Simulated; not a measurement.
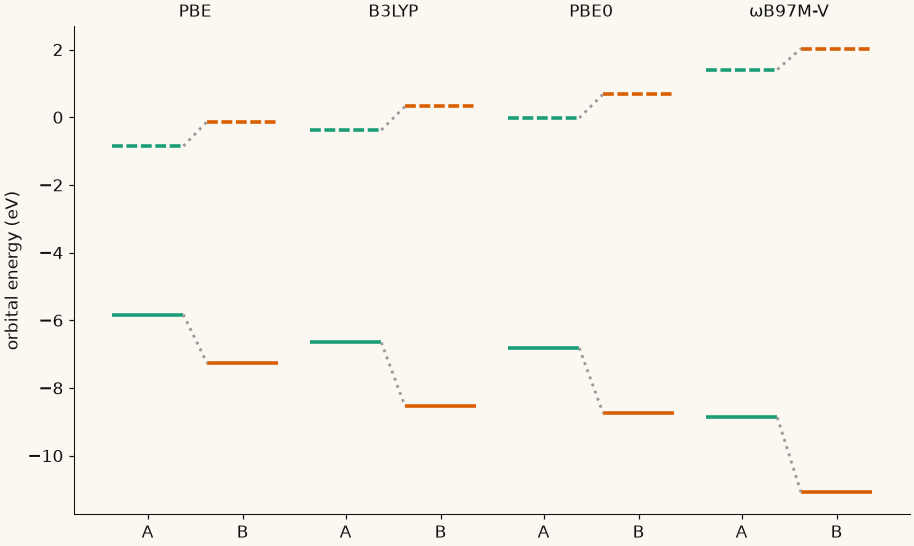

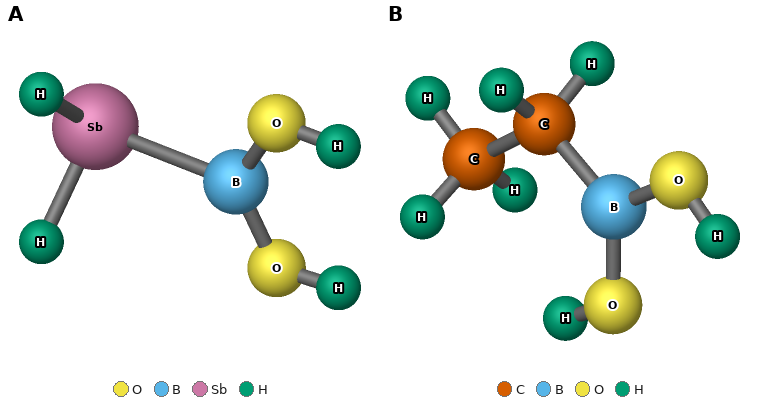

One change: A, BSbH₄O₂ (SMILES O[B](O)[SbH2]), becomes B, C₂H₇BO₂ (SMILES CCB(O)O). SbH₂ on B is replaced by C₂H₅. HOMO (solid) and LUMO (dashed) computed in def2-TZVPP at PBE0-D4/def2-TZVP geometries, both minima by their frequencies, gas phase. Empty levels above zero depend strongly on the basis.

**What does the change do to HOMO and LUMO?**

PBE: the HOMO falls by 1.44 eV, the LUMO rises by 0.72 eV, and the separation goes from 4.98 to 7.14 eV. B3LYP: the HOMO falls by 1.89 eV, the LUMO rises by 0.70 eV, and the separation goes from 6.28 to 8.87 eV. PBE0: the HOMO falls by 1.92 eV, the LUMO rises by 0.70 eV, and the separation goes from 6.80 to 9.43 eV. ωB97M-V: the HOMO falls by 2.21 eV, the LUMO rises by 0.62 eV, and the separation goes from 10.28 to 13.11 eV.

**Do the functionals agree on the effect?**

They agree on the direction for both levels; the HOMO shift lies between −2.21 and −1.44 eV and the LUMO shift between 0.62 and 0.72 eV, while the separations themselves differ by up to 6.0 eV between functionals.

Caveats: core potentials past krypton; spin-orbit coupling is left out, and with Sb it can shift these values; one conformer of each flexible molecule.
